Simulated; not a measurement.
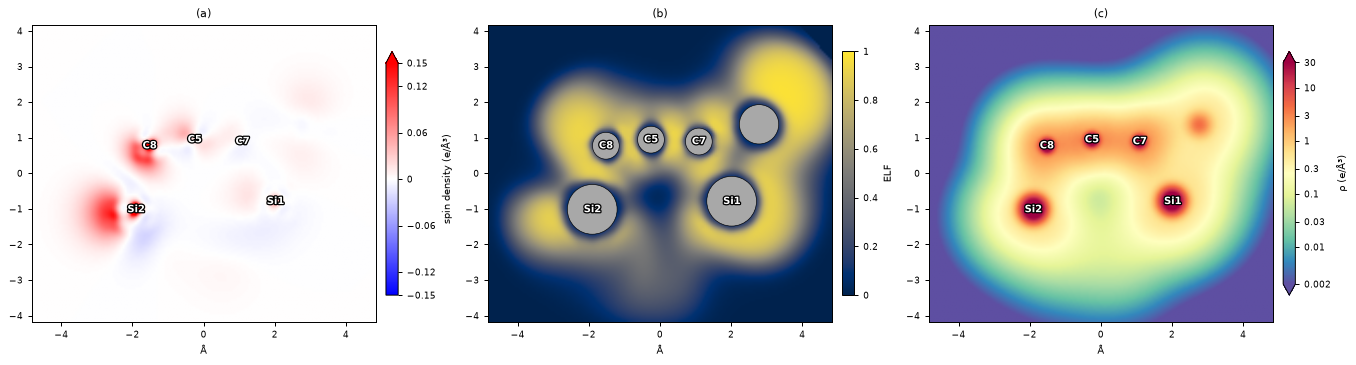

Figure. C4Si4 (charge −1, doublet). (a) spin density; (b) electron localisation function; (c) total electron density on the plane of atoms Si2, C8 and C5. Grey discs cover the atomic cores in the ELF map.

Geometry: r2SCAN-D4/def2-SVPD.

Theory: UKS PBE0-D4/def2-TZVPD.

Input file:

```
crystal:
  periodic: [false, false, false]
  atoms:
    - {symbol: Si, position_ang: [-1.540701, 1.032853, 0.704476]}
    - {symbol: Si, position_ang: [0.954112, -1.986457, 0.430169]}
    - {symbol: Si, position_ang: [-0.656269, 2.996414, -0.244378]}
    - {symbol: Si, position_ang: [-1.705911, -1.191798, -0.521695]}
    - {symbol: C, position_ang: [1.200969, 0.539637, 0.089093]}
    - {symbol: C, position_ang: [-0.426222, -2.365578, -0.602589]}
    - {symbol: C, position_ang: [0.227709, 1.473938, 0.092451]}
    - {symbol: C, position_ang: [1.946312, -0.498999, 0.052483]}
basis:
  gaussian: {orbitals: def2-TZVPD, initial_orbitals: start.molden}
total_charge: -1
magnetization: {spin_polarized: true, initial_magnetization: 1}
hamiltonian: {xc: pbe0, dispersion: d4}
scf: {omitted_lower_state_checks: [starts]}
output: {orbitals: {seedname: orbitals}}
```

Launched as:

```sh
dft run in.yaml --threads 4 --pin off --events-out ev --progress --plain --max-ram 4787MiB
```

What does the map show?

- The plane passes through Si and C nuclei.
- C–C (1.28 Å): ρ at the midpoint is about 2.5 e/Å³; the ELF peaks at about 0.90 between the atoms: a multiple bond.
- C–C (1.35 Å): ρ at the midpoint is about 2.2 e/Å³; the ELF peaks at about 0.90 between the atoms, as expected for localised, covalent bonding.
- C–Si (1.92 Å): ρ is about 0.77 e/Å³ halfway; the ELF peaks at about 0.85 between the atoms: localised, covalent bonding.
- The ELF also peaks beside Si1, Si2, C8 and Si3, away from the bonds: non-bonding electrons, paired or unpaired.
- The unpaired spin (1 electron) lies mostly on Si2 (about 0.5), C6 (about 0.2), Si1 (about 0.1) and Si4 (about 0.1), in electrons by Hirshfeld's partition.

Cost: the PBE0-D4/def2-TZVPD single point behind this (8 atoms in its input) needed 93 s (wall time) on 4 threads of Arm Neoverse V2. The host was shared with other jobs. The program was a development build.
